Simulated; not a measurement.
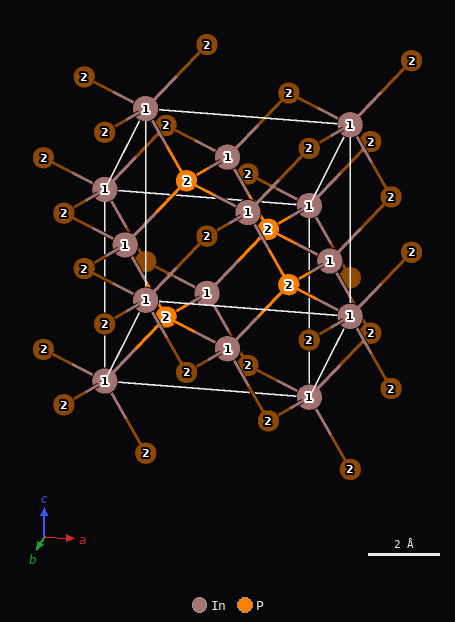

*The structure (ball-and-stick view of the cell 4 times as large as that of the calculation, set on its symmetry axes, seen at an oblique angle; neighbours outside the cell are drawn fainter; atoms are numbered from 1 in the order of the input). An atom can appear more than once, as a periodic image.*

## Run report: InP, single-point calculation

- system: InP (2 atoms in the cell)
- method: DFT PBE, scalar-relativistic, plane waves, PAW, no spin polarisation

Figures and captions count atoms from 1; the log counts them from 0 in places.

**Input file**
```yaml
crystal:
  lattice:
    - [0.0, 2.9669571886, 2.9669571886]
    - [2.9669571886, 0.0, 2.9669571886]
    - [2.9669571886, 2.9669571886, 0.0]
  atoms:
    - { symbol: In, position: [0.0, 0.0, 0.0] }
    - { symbol: P, position: [0.25, 0.25, 0.25] }
basis:
  ecutwfc: 420
kpoints:
  mp_grid: { grid: [6, 6, 6] }
hamiltonian:
  xc: pbe
scf:
  occupations: { method: gaussian, width: 0.05 }
output:
  forces: true
  stress: true
  eigenvalues: true
```

Run as:
```bash
dft run input.yaml --threads 4 --pin off --max-ram 12288MiB --backend cpu --events-out ev --progress --plain --runs-dir out
```

**Log**
```
Engine: dft, x86_64-unknown-linux-gnu
Pseudopotentials: kind: paw
Pseudopotential: In, paw, valence charge 13, recommended cutoff 420 eV (normal), In.paw
Pseudopotential: P, paw, valence charge 5, recommended cutoff 420 eV (normal), P.paw
Functional definition: PBE
  parameter kappa = 0.804
  parameter beta = 0.06672455060314922
  exchange = pbe_x(kappa = kappa, mu = beta*pi^2/3)
  correlation = pbe_c(beta = beta)
Crystal: 2 atoms, lattice volume = 52.235 Å³
Basis set: ecut = 420 eV, 965 PW (Γ), exchange–correlation on 60×60×60 points (8 copies of the dense FFT grid, shifted against one another)
Bands: 13, of which v1, the nominal top of the filled ones, is band 9 counted from 1 (8 counted from 0)
Symmetry: 24 space group operations
Space group: F-43m (ITA 216), of the structure as read, at distance tolerance 3.7e-5 Å
k-points: 16 of 216 (time reversal used)
Non-local potential: In, projectors of the file, l = 0: 2, l = 1: 2, l = 2: 2, l = 3: 2
Non-local potential: P, projectors of the file, l = 0: 2, l = 1: 2, l = 2: 2
PAW form: soft (Blöchl's): semilocal exchange-correlation on the pseudo side does not see the compensation charge
PAW one-centre angular grid: In, 590 points (default); XC on 64 Gauss nodes
PAW one-centre angular grid: P, 110 points (default); XC on 64 Gauss nodes
Initial density: superposition of atomic densities (neutral atoms: chi_scale 0, normalization atom), corrected by the library's trained network
Initial wavefunctions: pseudopotential atomic-orbital guess
Functional: x = pbe(κ = 0.804, μ = 0.2195149727645171), c = pbe(β = 0.06672455060314922)
SCF iter   1: F=—  HF=-6353.996218 eV  |F-HF|=—  |Δ(HF+E_count)|=         —  Δρ=1.74e-3  dr2=3.36e-3  ethr=1.77e-3  ⟨swp⟩=6.4  Hψ=1383  notcnv=0
preconditioner: auto → none  [insulator: Δε(μ)=0.498 eV  Ē_g=14.599 eV  σ=0.050 eV  W_gap=1.00  n_scr=14 (ndim 8)  ℏωp=21.8 eV  f_vac=0.027  D(μ)=0.00/eV (n_scr^D=0)  ε∞_Penn≈3.2]
SCF iter   2: F=—  HF=-6353.994360 eV  |F-HF|=—  |Δ(HF+E_count)|=   1.86e-3  Δρ=1.11e-3  dr2=6.57e-4  ethr=1.86e-5  ⟨swp⟩=2.0  Hψ=516  notcnv=0
SCF iter   3: F=—  HF=-6353.994183 eV  |F-HF|=—  |Δ(HF+E_count)|=   1.76e-4  Δρ=3.43e-4  dr2=6.30e-5  ethr=3.65e-6  ⟨swp⟩=2.1  Hψ=346  notcnv=0
SCF iter   4: F=—  HF=-6353.994238 eV  |F-HF|=—  |Δ(HF+E_count)|=   5.45e-5  Δρ=1.31e-4  dr2=6.74e-6  ethr=3.50e-7  ⟨swp⟩=2.0  Hψ=352  notcnv=0
SCF iter   5: F=—  HF=-6353.994238 eV  |F-HF|=—  |Δ(HF+E_count)|=   3.34e-7  Δρ=4.86e-5  dr2=1.42e-6  ethr=3.74e-8  ⟨swp⟩=2.0  Hψ=359  notcnv=0
SCF iter   6: F=-6353.994238 eV  HF=-6353.994238 eV  |F-HF|=3.06e-9  |Δ(HF+E_count)|=   1.40e-8  Δρ=8.24e-6  dr2=4.39e-8  ethr=5.56e-10  ⟨swp⟩=4.9  Hψ=1129  notcnv=0
SCF 1 converged in 6 iterations: F = -6353.994238 eV  dr2 = 4.39e-8
  greatest PAW one-centre occupation: 0.981 electrons in one spin orbital (limit 2), on the In atom at site 0 (counted from 0), in its partial waves of l = 2
```

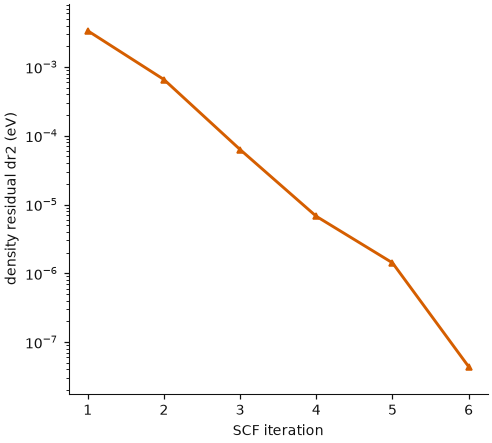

*Convergence of the self-consistent field: density residual dr2 against the SCF iteration.*

The residual falls at every step.

```
SCF converged after 6 iterations
Free energy (F): -6353.994238 eV
Harris-Foulkes:  -6353.994238 eV  (|F-HF|=3.06e-9)
Internal energy: -6353.994238 eV  (E = F + TS)
E sigma→0 (E₀):  -6353.994238 eV
Fermi energy:    6.798933 eV
--- Per-component energies (eV) ---
  E_band       = -58.834399
  E_kinetic    = 312.654490
  E_local      = -1420.633026  (includes V_loc(G=0)·N_el)
  E_nonlocal   = 401.345078
  E_hartree    = 559.720565
  E_xc         = -276.176256
  E_vxc        = -159.302365  (∫ρ·V_xc dr)
  E_paw        = -4725.196573  (= ΣΔE_a)
  E_vpaw       = -312.344530  (= ΣTr[D̂ρ^β])
  E_aug_tail   = 0.000029  (compensation charges beyond the density's cutoff)
  E_ewald      = -1205.708544
  E_smearing   = -0.000000  (= −TS)
  E_closure    = -0.000000  (closes the sum)
  Σ components = -6353.994238   (vs F -6353.994238, Δ=0.00e0)
--- Forces (eV/Å), atoms counted from 1 ---
  atom   1  In     0.00000000    -0.00000000     0.00000000
  atom   2  P     -0.00000000     0.00000000     0.00000000
  max |Σ_I F_I| component: 1.30e-16 eV/Å
--- Stress (GPa, compression-positive) ---
        0.774591      -0.000000      -0.000000
       -0.000000       0.774591       0.000000
       -0.000000       0.000000       0.774591
  P = ⅓ Tr σ = 0.7746 GPa (7.746 kbar)
--- Band table (eV; the first three rows and the last of 16) ---
  k-point 0: bands = ["-7.5841", "-7.5841", "-7.5841", "-7.4500", "-7.4500", "-4.7290", "6.5410", "6.5410", "6.5410", "7.0515", "10.6246", "10.6246", "10.6246"]
  k-point 1: bands = ["-7.6112", "-7.5732", "-7.5732", "-7.4496", "-7.4496", "-4.4341", "4.3752", "6.2548", "6.2548", "8.2097", "10.9756", "11.0443", "11.0443"]
  k-point 2: bands = ["-7.6620", "-7.5558", "-7.5558", "-7.4439", "-7.4439", "-3.6773", "2.0988", "5.8075", "5.8075", "8.1012", "11.3857", "11.3857", "12.6880"]
  k-point 15: bands = ["-7.7251", "-7.5206", "-7.4989", "-7.4744", "-7.4307", "-2.4612", "1.0496", "3.8793", "3.9121", "9.8326", "10.0864", "13.2179", "13.5314"]
```

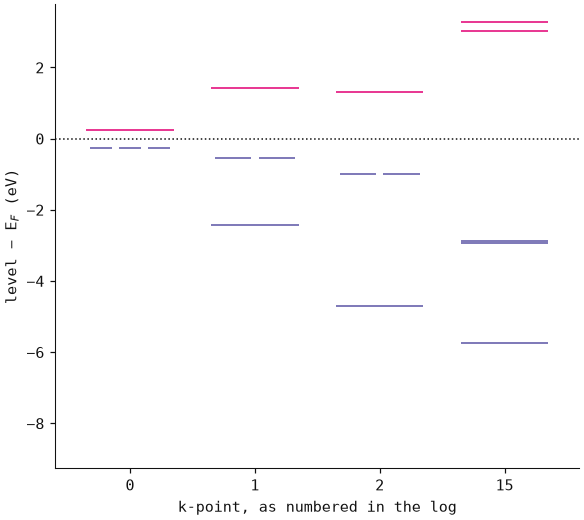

*Kohn–Sham levels near the Fermi level (dotted) at the few k-points that the log prints; levels within 0.02 eV of each other stand side by side.*

Among these points the highest filled and lowest empty levels are 0.51 eV apart, which is the gap on the mesh.

**Key numbers**

- outcome: converged
- space group (tolerance 0.01 Å): F-43m (216)
- electrons treated: 18
- free energy: −6353.9942 eV
- Fermi energy: 6.799 eV
- gap on the k-point mesh: 0.51 eV
- pressure: 0.77 GPa
- largest force (length of the vector): under 0.001 eV/Å
- hardware: 4 threads of Oxide Virtual Turin-like (Zen 5), 32 GiB of memory available, shared host
- wall time: 0.65 s (CPU time 1.5 s)
- peak memory: 0.35 GiB
